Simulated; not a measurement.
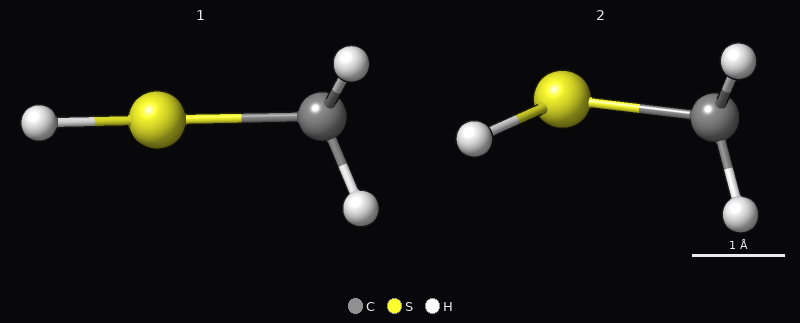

Two geometries of CH$_{3}$S (charge −1), drawn at one scale. One is the start of a relaxation, the other its converged end. A ball-and-stick model, seen at a tilt.

Theory: RKS PBE-D4/def2-SVPD. Set-up: force threshold 0.03 eV/Å; at most 250 steps.

Which one is relaxed?

Answer. Structure 2 is the relaxed one. The atom that moves furthest after the best rigid fit is an H atom (0.48 Å). By element the largest moves are H 0.48 Å, S 0.41 Å, C 0.08 Å. Among the contacts that change: H–S 1.360 → 1.451 Å, C–S 1.820 → 1.764 Å, C–H 1.098 → 1.113 Å. Bond angles that change, for instance: C–S–H 156.8° → 113.2°, H–C–H 107.0° → 110.4°. Among other motions, groups turn about C–S by about 25°. The energy falls by 1.418 eV in 6 geometry steps. Largest force component: 3.6 eV/Å at the start, 0.0056 eV/Å at the end.

The run behind this (5 atoms in its input) took 6 s of wall time on 2 threads of Intel Xeon Platinum 8488C. The host was shared, so the time is rough. The program was a development build.
